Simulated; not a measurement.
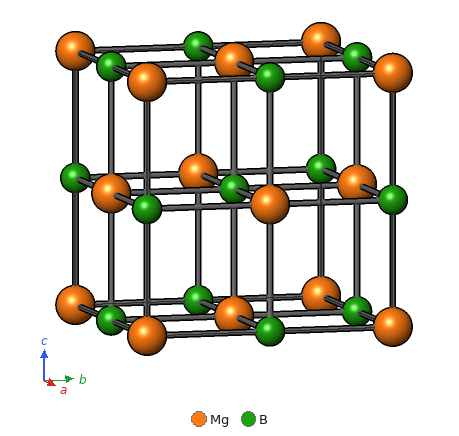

Ball-and-stick drawing of the structure, looking slightly off an axis. The conventional unit cell is outlined; an atom on or near a face, edge or corner is repeated at each equivalent position. Cell: a = 4.89 Å, b = 4.89 Å, c = 4.89 Å, α = 90.00°, β = 90.00°, γ = 90.00°.

The initial geometry was a random cell made by a generator, so it need not be a real form of the compound. Earlier steps of the study, as a rule a relaxation of our own, may have changed the cell and positions, so they can lie some per cent off the listed ones. The program was used for an electronic-structure calculation on it.

Question: Characterise what is shown.

Answer: The structure is one of MgB. The symmetry is that of Fm-3m (No. 225), on a face-centred cubic lattice. Its structure type: rock salt (NaCl type). The cell comprises 4 formula units: 4 Mg, 4 B. Mg sits among six B in an octahedral arrangement at about 2.4 Å. The B atoms are each bonded to six Mg in an octahedral arrangement at about 2.4 Å. The bonds build a three-dimensional framework.

All computed values are from DFT PBE, scalar-relativistic, plane waves, PAW. Settings: a kinetic-energy cutoff of 420 eV, k-points about 0.11 Å⁻¹ apart, Gaussian smearing of 0.1 eV, no spin polarisation.

Question: Is the electronic structure metallic or gapped?

Answer: A metal: bands cross the Fermi level.

Question: What does a Bader analysis give?

Answer: Mg +1.54 e; B -1.54 e.

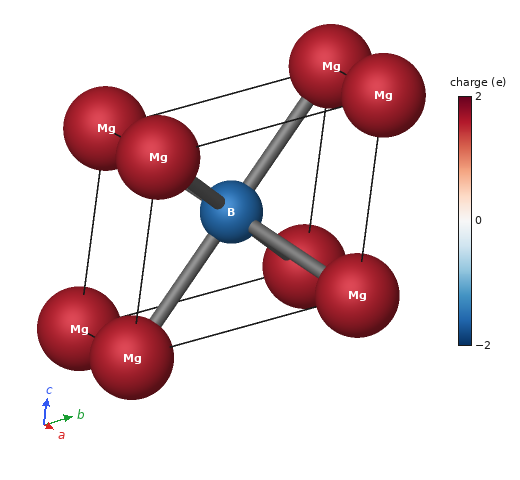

The atoms coloured by those charges. The run's cell of 2 atoms is drawn, so axes and origin can differ from the first picture.

Question: Does this geometry sit at a stationary point of the energy?

Answer: Yes. All forces vanish to within 0.01 eV/Å. The pressure is 0.0 GPa, close to zero.

Run time: the PBE single point behind this (2 atoms in its input) took 32 s of wall time on one thread of Arm Neoverse N1, with a peak memory of 0.35 GiB. The command was `dft run input.yaml --threads 1 --pin off --max-ram 2560MiB --backend cpu --events-out ev --progress --plain --runs-dir out`. The host was shared with other jobs. The program was a development build.
